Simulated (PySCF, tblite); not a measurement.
# C2H7BO2: bond homolysis, part 2 of 4

tblite 0.8.0 and PySCF 2.14.0. Atoms count from 0.

### Step 10. Relaxing the molecule with GFN2-xTB

This step treats C₂H₆BO₂ radical, labelled `CCB([O])O` (the label fixes atoms and charge, not where charge and spin sit).

Job settings and geometry (Å):

```
{"job": {"kind": "relax", "xc": "GFN2-xTB", "basis": "xTB"}, "charge": 0, "multiplicity": 2}
C     -1.616000    -0.274300    -0.145100
C     -0.211200    -0.718300    -0.404500
B      0.943200     0.238400     0.134900
O      0.575200     1.516100     0.523200
O      2.212200    -0.213200     0.144200
H     -2.381000    -0.983100    -0.548200
H     -1.836800    -0.141500     0.924400
H     -1.812400     0.718200    -0.603100
H     -0.010100    -0.888000    -1.463100
H     -0.027900    -1.721800     0.073300
H      2.867000     0.417200     0.431400
```

What it wrote:

```text
step      E/eV     max force
  0    -454.15954    4.968
  1    -454.59262    1.266
  2    -454.63770    0.880
  3    -454.67293    0.400
  4    -454.68179    0.273
  5    -454.68939    0.305
  6    -454.69624    0.292
  7    -454.70354    0.232
  8    -454.70986    0.189
  9    -454.71382    0.146
 10    -454.71581    0.094
 11    -454.71724    0.097
 12    -454.71914    0.140
 13    -454.72131    0.178
 14    -454.72302    0.131
 15    -454.72404    0.089
 16    -454.72483    0.086
 17    -454.72574    0.099
 18    -454.72682    0.124
 19    -454.72778    0.091
 20    -454.72844    0.064
 21    -454.72894    0.056
 22    -454.72931    0.055
 23    -454.72952    0.038
 24    -454.72962    0.032
 25    -454.72974    0.035
 26    -454.72989    0.041
 27    -454.73006    0.050
 28    -454.73017    0.034
 29    -454.73022    0.015
 30    -454.73025    0.014
 31    -454.73027    0.010
```

The steps of the relaxation:

```
step  energy from step 0 (eV)  largest force (eV/Å)
   0                   0.0000                4.9680
   1                  -0.4331                1.2655
   2                  -0.4782                0.8802
   3                  -0.5134                0.4003
   4                  -0.5222                0.2732
   5                  -0.5299                0.3046
   6                  -0.5367                0.2920
   7                  -0.5440                0.2317
   8                  -0.5503                0.1890
   9                  -0.5543                0.1458
  10                  -0.5563                0.0941
  11                  -0.5577                0.0971
  12                  -0.5596                0.1405
  13                  -0.5618                0.1777
  14                  -0.5635                0.1309
  15                  -0.5645                0.0888
  16                  -0.5653                0.0860
  17                  -0.5662                0.0988
  18                  -0.5673                0.1243
  19                  -0.5682                0.0911
  20                  -0.5689                0.0640
  21                  -0.5694                0.0559
  22                  -0.5698                0.0547
  23                  -0.5700                0.0384
  24                  -0.5701                0.0318
  25                  -0.5702                0.0347
  26                  -0.5704                0.0412
  27                  -0.5705                0.0497
  28                  -0.5706                0.0337
  29                  -0.5707                0.0151
  30                  -0.5707                0.0143
  31                  -0.5707                0.0102
```

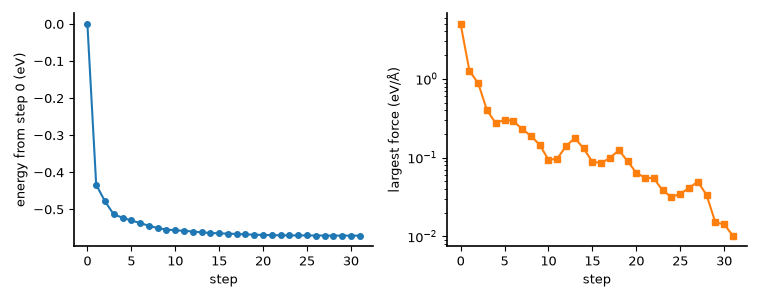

Energy and force, step by step.

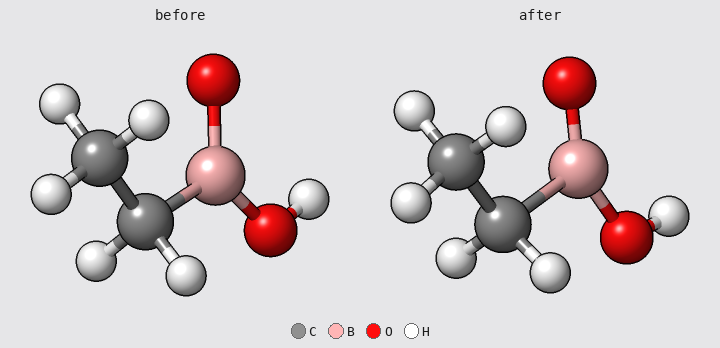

Before and after, at one scale.

Distances of close pairs at the start and the end, largest changes first:

```
 bond  before (Å)  after (Å)  change (Å)
C1–B2       1.593      1.787      +0.193
B2–O3       1.385      1.245      -0.140
C1–H9       1.126      1.084      -0.042
C0–H5       1.118      1.093      -0.025
C0–H7       1.111      1.086      -0.024
C0–H6       1.100      1.087      -0.013
B2–O4       1.347      1.359      +0.012
C1–H8       1.091      1.085      -0.006
```

The final coordinates are the input of the step that follows.

### Step 11. Infrared spectrum with GFN2-xTB

Job settings and geometry (Å):

```
{"job": {"kind": "ir", "xc": "GFN2-xTB", "basis": "xTB"}, "charge": 0, "multiplicity": 2}
C     -1.662623    -0.286655    -0.152444
C     -0.251618    -0.718250    -0.393633
B      1.001894     0.413364     0.190169
O      0.544832     1.528606     0.502514
O      2.171581    -0.274341     0.121221
H     -2.341205    -1.039691    -0.561232
H     -1.867092    -0.186105     0.910086
H     -1.869996     0.662271    -0.639162
H      0.014094    -0.774957    -1.443654
H      0.030823    -1.616313     0.144224
H      2.931640     0.241698     0.389192
```

What it wrote:

```text
mode    cm-1     km/mol
  1     -32.9      0.33
  2     188.2      0.55
  3     198.2      9.30
  4     303.2      3.22
  5     386.7     53.94
  6     401.6     77.18
  7     432.1     30.93
  8     474.0    147.70
  9     704.3     53.97
 10     896.6      0.52
 11     927.2    195.19
 12     949.2     23.82
 13    1009.1     29.16
 14    1108.2     35.15
 15    1128.6     70.68
 16    1197.3      3.16
 17    1378.0     15.00
 18    1419.7      2.39
 19    1444.2      7.20
 20    1477.9      7.76
 21    1677.1    353.94
 22    2957.4      7.93
 23    3025.6     10.95
 24    3040.7      1.91
 25    3051.6     15.35
 26    3057.3     27.64
 27    3624.8     31.08
ZPE 218.269  H(298)-E 238.611  G(298)-E 138.448 kJ/mol  S 335.95 J/(mol K)
```

Hardware: 1 thread of Arm Neoverse V1, shared host.

Which atoms move in the most intense modes:

```
cm⁻¹  km/mol                                atoms
 387    53.9  H10 32 %, C1 20 %, O3 19 %, B2 12 %
 402    77.2           H10 53 %, B2 15 %, O3 11 %
 474   147.7           B2 49 %, H10 13 %, O4 12 %
 704    54.0   H8 29 %, H9 29 %, B2 16 %, C1 15 %
 927   195.2           O4 49 %, H10 23 %, O3 18 %
1108    35.1                     C1 43 %, C0 34 %
1129    70.7            H9 26 %, H8 26 %, C1 15 %
1677   353.9                     B2 65 %, O3 32 %
```

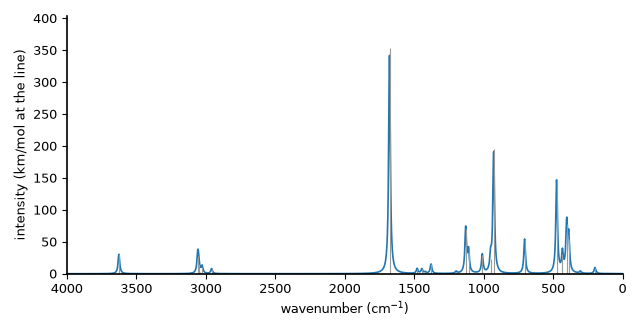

The infrared spectrum from these modes, unscaled. Lines are broadened to a width of 14 cm⁻¹ (Lorentzian).

### Step 12. Geometry optimisation at PBE0-D3(BJ)/def2-SVP

This step treats C₂H₆BO₂ radical, labelled `CCB([O])O` (the label fixes atoms and charge, not where charge and spin sit).

Settings changed since step 11:

```diff
@@ -1,2 +1,2 @@
-{"job": {"kind": "ir", "xc": "GFN2-xTB", "basis": "xTB"}, "charge": 0, "multiplicity": 2}
+{"job": {"xc": "PBE0", "basis": "def2-SVP", "d3": "d3bj", "grid": 1, "kind": "geom"}, "charge": 0, "multiplicity": 2}
 C     -1.662623    -0.286655    -0.152444
```

What it wrote:

```text
step   0  E = -254.67544964  max force = 0.054985
step   1  E = -254.68427626  max force = 0.019660
step   2  E = -254.68559759  max force = 0.016368
step   3  E = -254.68446150  max force = 0.025737
step   4  E = -254.68638883  max force = 0.017722
step   5  E = -254.68661861  max force = 0.009527
step   6  E = -254.68739819  max force = 0.004094
step   7  E = -254.68743034  max force = 0.000780
step   8  E = -254.68743644  max force = 0.000476
step   9  E = -254.68743688  max force = 0.000262
optimisation converged
```

Wall time 60 s (1 thread of Arm Neoverse V1, shared host).

The steps of the relaxation: (the energy doesn't fall at every step)

```
step  energy from step 0 (eV)  largest force component (eV/Å)
   0                   0.0000                          2.8274
   1                  -0.2402                          1.0110
   2                  -0.2761                          0.8417
   3                  -0.2452                          1.3235
   4                  -0.2977                          0.9113
   5                  -0.3039                          0.4899
   6                  -0.3251                          0.2105
   7                  -0.3260                          0.0401
   8                  -0.3262                          0.0245
   9                  -0.3262                          0.0135
```

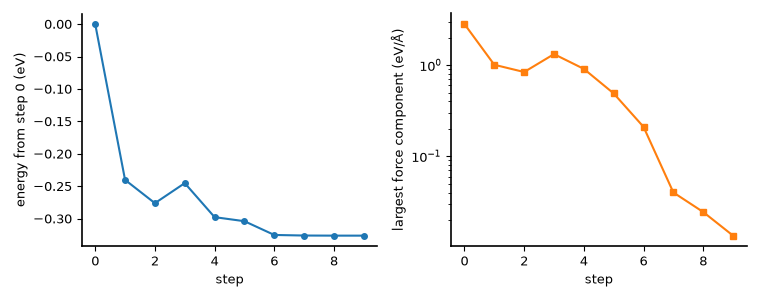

Energy and largest force along the relaxation.

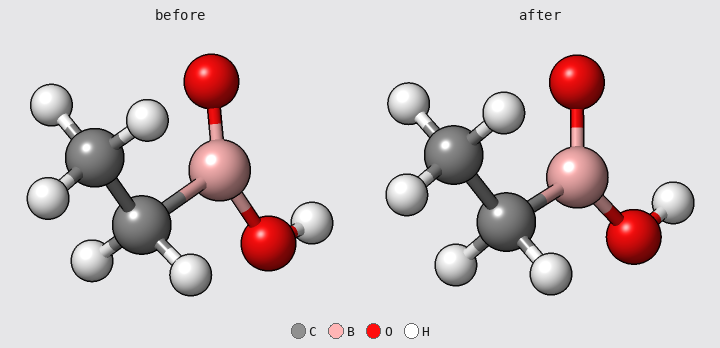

Before and after, at one scale.

Distances of close pairs at the start and the end, largest changes first:

```
 bond  before (Å)  after (Å)  change (Å)
C1–B2       1.787      1.596      -0.191
B2–O3       1.245      1.330      +0.085
C0–C1       1.495      1.519      +0.024
C1–H8       1.085      1.106      +0.021
C1–H9       1.084      1.105      +0.021
C0–H7       1.086      1.100      +0.014
C0–H6       1.087      1.100      +0.014
C0–H5       1.093      1.101      +0.008
```

The end geometry stands in the next job.

```
                         at the end point                value
  point group (found at 0.08 Å tolerance)                   C1
rotational constants (GHz, main isotopes)  9.625, 3.445, 2.624
                        dipole moment (D)                 0.70
                                     ⟨S²⟩                0.754
```

### Step 13. Single point (C₂H₆BO₂ radical, CCB([O])O): M06-2X/def2-TZVP

Geometry: PBE0-D3(BJ)/def2-SVP.

Job settings and geometry (Å):

```
{"job": {"kind": "sp", "xc": "M06-2X", "basis": "def2-TZVP", "grid": 3}, "charge": 0, "multiplicity": 2}
C     -1.654041    -0.270764    -0.187245
C     -0.211106    -0.714344    -0.355533
B      0.952481     0.251977     0.154123
O      0.589344     1.470401     0.546049
O      2.240551    -0.200613     0.158602
H     -2.353138    -1.022326    -0.584973
H     -1.905967    -0.112512     0.872235
H     -1.850333     0.676353    -0.711621
H      0.036382    -0.887549    -1.419041
H     -0.014194    -1.670214     0.162332
H      2.865972     0.462204     0.470402
```

What it wrote:

```text
coarse grid: 40736 points
cycle   1  E = -254.8960912628  dE =  6.988e-01  |g| = 6.746e-01  |ddm| = 1.692e+00
cycle   2  E = -254.5221913289  dE =  3.739e-01  |g| = 1.227e+00  |ddm| = 1.341e+00
cycle   3  E = -255.1299534160  dE = -6.078e-01  |g| = 1.538e-01  |ddm| = 1.018e+00
cycle   4  E = -255.1385508362  dE = -8.597e-03  |g| = 1.380e-01  |ddm| = 1.498e-01
cycle   5  E = -255.1479300001  dE = -9.379e-03  |g| = 5.242e-02  |ddm| = 9.942e-02
cycle   6  E = -255.1511496381  dE = -3.220e-03  |g| = 2.958e-02  |ddm| = 7.055e-02
cycle   7  E = -255.1528639360  dE = -1.714e-03  |g| = 1.346e-02  |ddm| = 6.496e-02
cycle   8  E = -255.1533931073  dE = -5.292e-04  |g| = 5.178e-03  |ddm| = 4.151e-02
cycle   9  E = -255.1534690169  dE = -7.591e-05  |g| = 3.650e-03  |ddm| = 9.970e-03
cycle  10  E = -255.1535215391  dE = -5.252e-05  |g| = 1.789e-03  |ddm| = 1.150e-02
cycle  11  E = -255.1535385860  dE = -1.705e-05  |g| = 9.068e-04  |ddm| = 8.256e-03
cycle  12  E = -255.1535406852  dE = -2.099e-06  |g| = 3.917e-04  |ddm| = 2.678e-03
final grid: 129296 points
cycle  13  E = -255.1545012866  dE = -5.378e-06  |g| = 1.023e-03  |ddm| = 8.569e-03
cycle  14  E = -255.1545013597  dE = -7.305e-08  |g| = 1.081e-03  |ddm| = 1.309e-03
cycle  15  E = -255.1545018350  dE = -4.753e-07  |g| = 1.597e-04  |ddm| = 6.014e-04
cycle  16  E = -255.1545018603  dE = -2.527e-08  |g| = 1.061e-04  |ddm| = 1.870e-04
cycle  17  E = -255.1545018753  dE = -1.505e-08  |g| = 4.708e-05  |ddm| = 1.232e-04
cycle  18  E = -255.1545018864  dE = -1.108e-08  |g| = 2.877e-05  |ddm| = 1.575e-04
cycle  19  E = -255.1545018897  dE = -3.303e-09  |g| = 1.566e-05  |ddm| = 9.499e-05
converged SCF energy = -255.1545018897
```

It took 48 s on 1 thread of Arm Neoverse V1, shared host.

### Step 14. Optimising the geometry with GFN2-xTB

This step treats C₂H₆BO₂ radical, labelled `[CH2]CB(O)O` (the label fixes atoms and charge, not where charge and spin sit).

Job settings and geometry (Å):

```
{"job": {"kind": "relax", "xc": "GFN2-xTB", "basis": "xTB"}, "charge": 0, "multiplicity": 2}
C     -1.616000    -0.274300    -0.145100
C     -0.211200    -0.718300    -0.404500
B      0.943200     0.238400     0.134900
O      0.575200     1.516100     0.523200
O      2.212200    -0.213200     0.144200
H     -1.848200    -0.149100     0.926600
H     -1.823500     0.715000    -0.619100
H     -0.007600    -0.872200    -1.456900
H     -0.009500    -1.725900     0.066700
H      1.297900     2.052800     0.841800
H      2.867000     0.417200     0.431400
```

What it wrote:

```text
step      E/eV     max force
  0    -454.03990    2.321
  1    -454.17603    1.398
  2    -454.23150    0.690
  3    -454.26450    0.512
  4    -454.28704    0.321
  5    -454.29588    0.258
  6    -454.30154    0.185
  7    -454.30659    0.181
  8    -454.31161    0.192
  9    -454.31637    0.187
 10    -454.31985    0.126
 11    -454.32188    0.123
 12    -454.32330    0.094
 13    -454.32473    0.122
 14    -454.32617    0.112
 15    -454.32743    0.105
 16    -454.32864    0.108
 17    -454.33012    0.115
 18    -454.33198    0.146
 19    -454.33381    0.119
 20    -454.33520    0.095
 21    -454.33632    0.100
 22    -454.33756    0.101
 23    -454.33878    0.092
 24    -454.33955    0.075
 25    -454.33988    0.049
 26    -454.34003    0.033
 27    -454.34012    0.028
 28    -454.34016    0.017
 29    -454.34019    0.014
 30    -454.34021    0.017
 31    -454.34024    0.015
 32    -454.34026    0.008
```

Step by step:

```
step  energy from step 0 (eV)  largest force (eV/Å)
   0                   0.0000                2.3212
   1                  -0.1361                1.3981
   2                  -0.1916                0.6903
   3                  -0.2246                0.5125
   4                  -0.2471                0.3214
   5                  -0.2560                0.2580
   6                  -0.2616                0.1852
   7                  -0.2667                0.1807
   8                  -0.2717                0.1920
   9                  -0.2765                0.1869
  10                  -0.2799                0.1257
  11                  -0.2820                0.1225
  12                  -0.2834                0.0939
  13                  -0.2848                0.1219
  14                  -0.2863                0.1117
  15                  -0.2875                0.1049
  16                  -0.2887                0.1082
  17                  -0.2902                0.1155
  18                  -0.2921                0.1459
  19                  -0.2939                0.1185
  20                  -0.2953                0.0952
  21                  -0.2964                0.1005
  22                  -0.2977                0.1012
  23                  -0.2989                0.0923
  24                  -0.2996                0.0746
  25                  -0.3000                0.0486
  26                  -0.3001                0.0331
  27                  -0.3002                0.0278
  28                  -0.3003                0.0174
  29                  -0.3003                0.0144
  30                  -0.3003                0.0167
  31                  -0.3003                0.0154
  32                  -0.3004                0.0081
```

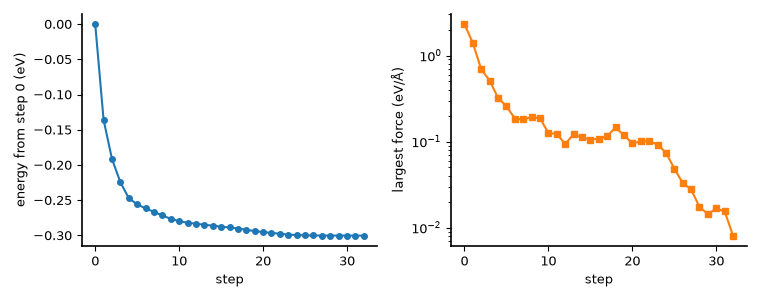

Energy and force, step by step.

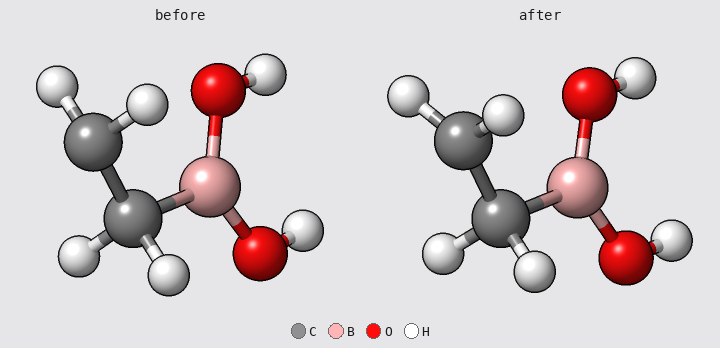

The geometry before (left) and after (right).

Distances of close pairs at the start and the end, largest changes first:

```
 bond  before (Å)  after (Å)  change (Å)
C0–H6       1.116      1.072      -0.044
C1–H8       1.130      1.093      -0.038
B2–O3       1.385      1.350      -0.035
C0–H5       1.104      1.073      -0.031
C0–C1       1.496      1.470      -0.026
C1–B2       1.593      1.618      +0.025
C1–H7       1.083      1.094      +0.011
B2–O4       1.347      1.355      +0.008
```

The end geometry stands in the next job.

### Step 15. Harmonic vibrations with GFN2-xTB

Job settings and geometry (Å):

```
{"job": {"kind": "ir", "xc": "GFN2-xTB", "basis": "xTB"}, "charge": 0, "multiplicity": 2}
C     -1.566619    -0.187631    -0.096065
C     -0.205908    -0.674905    -0.365421
B      0.983552     0.295905     0.145774
O      0.687424     1.549901     0.549227
O      2.237956    -0.215118     0.135997
H     -2.004453    -0.336268     0.871690
H     -2.005901     0.551605    -0.736685
H     -0.060151    -0.806969    -1.441330
H     -0.049132    -1.648599     0.104838
H      1.409676     2.108174     0.842121
H      2.953148     0.350388     0.433091
```

What it wrote:

```text
mode    cm-1     km/mol
  1     -28.5      0.11
  2     178.4      1.00
  3     179.5      2.38
  4     357.3     16.17
  5     401.9     19.48
  6     440.1      3.40
  7     517.8      2.94
  8     550.9     74.30
  9     591.0    362.96
 10     723.2      4.64
 11     761.0     34.13
 12     910.7    277.60
 13     951.8     40.04
 14     965.0     18.06
 15    1144.7     14.99
 16    1191.5     56.21
 17    1207.4     17.50
 18    1224.4    216.87
 19    1283.6    447.47
 20    1405.7      9.25
 21    1456.5      3.53
 22    2940.1     34.48
 23    2956.9     32.37
 24    3131.1     30.42
 25    3170.3     50.43
 26    3577.3      4.36
 27    3585.9      1.14
ZPE 214.325  H(298)-E 234.732  G(298)-E 134.515 kJ/mol  S 336.13 J/(mol K)
```

Hardware: 1 thread of Arm Neoverse V1, shared host.

The strongest bands and the atoms that carry them (share of the mass-weighted mode):

```
cm⁻¹  km/mol                                atoms
 551    74.3            C0 33 %, H6 25 %, H5 24 %
 591   363.0  H9 40 %, H10 24 %, B2 14 %, O3 11 %
 911   277.6                    H9 46 %, H10 44 %
 952    40.0  O4 25 %, O3 24 %, H10 23 %, H9 22 %
1192    56.2   H7 29 %, C1 21 %, H8 20 %, B2 16 %
1224   216.9                              B2 56 %
1284   447.5            B2 59 %, H8 13 %, O3 12 %
3170    50.4            H6 49 %, H5 41 %, C0 10 %
```

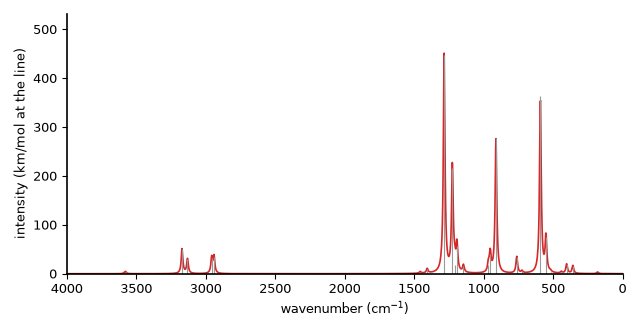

The infrared spectrum from these modes, unscaled. Lines are broadened to a width of 14 cm⁻¹ (Lorentzian).

### Step 16. Optimising the geometry at PBE0-D3(BJ)/def2-SVP

This step treats C2H6BO2 radical, labelled `[CH2]CB(O)O` (the label fixes atoms and charge, not where charge and spin sit).

Settings changed since step 15:

```diff
@@ -1,2 +1,2 @@
-{"job": {"kind": "ir", "xc": "GFN2-xTB", "basis": "xTB"}, "charge": 0, "multiplicity": 2}
+{"job": {"xc": "PBE0", "basis": "def2-SVP", "d3": "d3bj", "grid": 1, "kind": "geom"}, "charge": 0, "multiplicity": 2}
 C     -1.566619    -0.187631    -0.096065
```

What it wrote:

```text
step   0  E = -254.69465283  max force = 0.013497
step   1  E = -254.69651257  max force = 0.003604
step   2  E = -254.69657529  max force = 0.000528
step   3  E = -254.69659068  max force = 0.000676
step   4  E = -254.69659872  max force = 0.000570
step   5  E = -254.69660673  max force = 0.000161
optimisation converged
```

Run time: 30 s. Hardware: 1 thread of Arm Neoverse V1, shared host.

Relaxation path:

```
step  energy from step 0 (eV)  largest force component (eV/Å)
   0                   0.0000                          0.6940
   1                  -0.0506                          0.1853
   2                  -0.0523                          0.0272
   3                  -0.0527                          0.0348
   4                  -0.0530                          0.0293
   5                  -0.0532                          0.0083
```

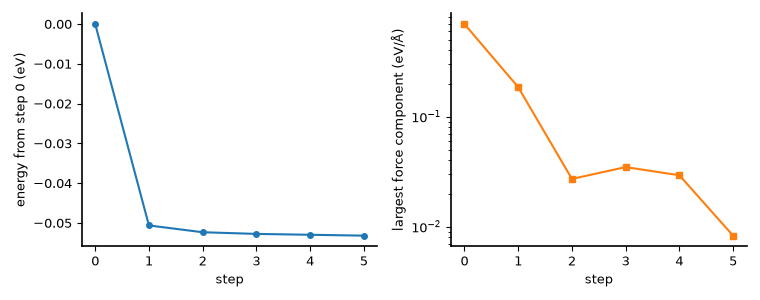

Energy and force, step by step.

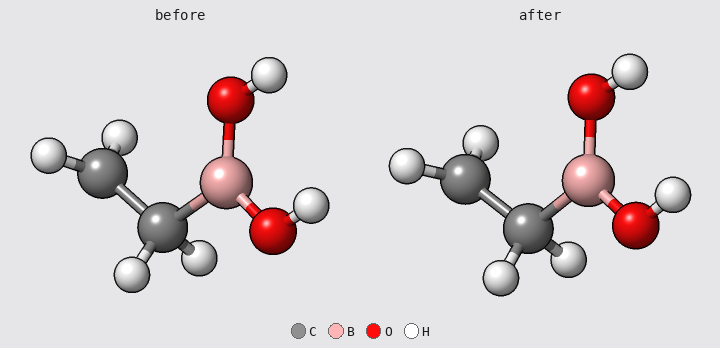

Before and after, at one scale.

Distances of close pairs at the start and the end, largest changes first:

```
 bond  before (Å)  after (Å)  change (Å)
C1–B2       1.618      1.586      -0.032
C0–H6       1.072      1.093      +0.020
C0–H5       1.073      1.093      +0.020
C1–H7       1.094      1.108      +0.014
B2–O3       1.350      1.363      +0.013
B2–O4       1.355      1.366      +0.012
C1–H8       1.093      1.104      +0.012
C0–C1       1.470      1.482      +0.011
```

The end geometry stands in the next job.

```
                         at the end point                value
  point group (found at 0.08 Å tolerance)                   C1
rotational constants (GHz, main isotopes)  8.761, 3.671, 2.689
                        dipole moment (D)                 3.06
                                     ⟨S²⟩                0.755
```

### Step 17. Single point (C2H6BO2 radical, [CH2]CB(O)O): M06-2X/def2-TZVP

Geometry: PBE0-D3(BJ)/def2-SVP.

Job settings and geometry (Å):

```
{"job": {"kind": "sp", "xc": "M06-2X", "basis": "def2-TZVP", "grid": 3}, "charge": 0, "multiplicity": 2}
C     -1.554700    -0.271333    -0.134427
C     -0.146809    -0.674822    -0.358505
B      0.962962     0.327095     0.171076
O      0.603999     1.592303     0.530628
O      2.247759    -0.134599     0.222476
H     -2.059237    -0.511519     0.804757
H     -2.032753     0.467329    -0.782227
H      0.067176    -0.792176    -1.439064
H      0.073506    -1.660385     0.087932
H      1.326151     2.154895     0.825616
H      2.903541     0.502790     0.520153
```

What it wrote:

```text
coarse grid: 40736 points
cycle   1  E = -255.0492061248  dE =  6.448e-01  |g| = 5.520e-01  |ddm| = 1.703e+00
cycle   2  E = -255.0445150052  dE =  4.691e-03  |g| = 6.139e-01  |ddm| = 6.955e-01
cycle   3  E = -255.1676522179  dE = -1.231e-01  |g| = 3.600e-02  |ddm| = 3.429e-01
cycle   4  E = -255.1683987334  dE = -7.465e-04  |g| = 1.749e-02  |ddm| = 4.743e-02
cycle   5  E = -255.1685902703  dE = -1.915e-04  |g| = 6.163e-03  |ddm| = 1.865e-02
cycle   6  E = -255.1686237176  dE = -3.345e-05  |g| = 2.231e-03  |ddm| = 8.291e-03
cycle   7  E = -255.1686286612  dE = -4.944e-06  |g| = 1.181e-03  |ddm| = 3.649e-03
final grid: 129296 points
cycle   8  E = -255.1692972362  dE = -5.279e-06  |g| = 1.743e-03  |ddm| = 9.491e-03
cycle   9  E = -255.1692970324  dE =  2.039e-07  |g| = 2.052e-03  |ddm| = 2.045e-03
cycle  10  E = -255.1692984629  dE = -1.431e-06  |g| = 1.921e-04  |ddm| = 1.017e-03
cycle  11  E = -255.1692984844  dE = -2.156e-08  |g| = 1.146e-04  |ddm| = 2.149e-04
cycle  12  E = -255.1692984936  dE = -9.123e-09  |g| = 2.291e-05  |ddm| = 1.444e-04
converged SCF energy = -255.1692984936
```

It took 35 s on 1 thread of Arm Neoverse V1, shared host.

(Continued in part 3 of 4.)
